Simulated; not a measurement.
```sh
dft run in.yaml --threads 2 --pin off --events-out ev --progress --plain --max-ram 4352MiB
```

```yaml
crystal:
  periodic: [false, false, false]
  atoms:
    - {symbol: O, position_ang: [-0.389370, 0.361382, 1.464880]}
    - {symbol: B, position_ang: [-0.223600, 0.053820, 0.165084]}
    - {symbol: Si, position_ang: [0.037542, -0.426768, -1.586448]}
    - {symbol: H, position_ang: [-1.311600, 0.035286, -0.755099]}
    - {symbol: H, position_ang: [0.343077, 0.972374, -0.765928]}
    - {symbol: H, position_ang: [-0.852631, 1.178921, 1.660786]}
basis:
  gaussian: {orbitals: def2-TZVPP}
hamiltonian: {xc: r2scan, dispersion: d4}
```

What structure does this define?

It has 6 atoms: 1 boron, 3 hydrogen, 1 oxygen and 1 silicon (BH₃OSi). The point group is Cs. Coordination: 1 O bent; 1 B see-saw; 1 Si trigonal pyramidal.

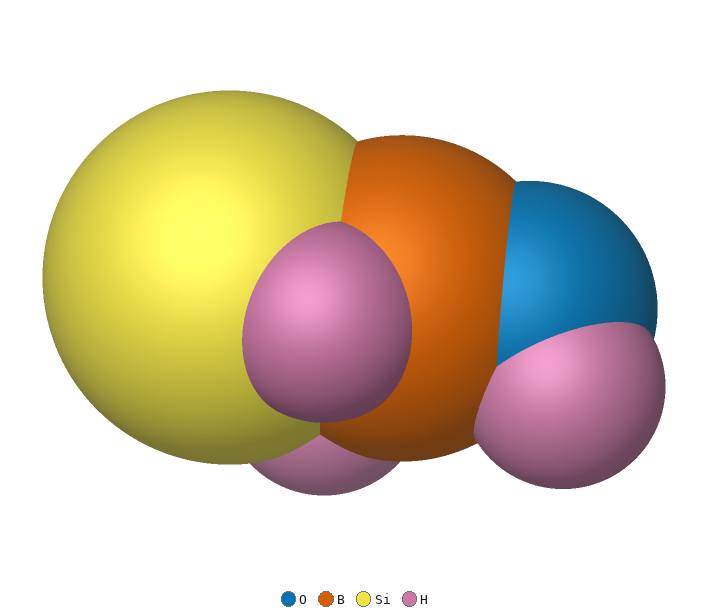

Timing: the r2SCAN-D4/def2-TZVPP run behind this (6 atoms in its input) took 1.9 s of wall time on 2 threads of Arm Neoverse V2. The host was shared, and the program was a development build.
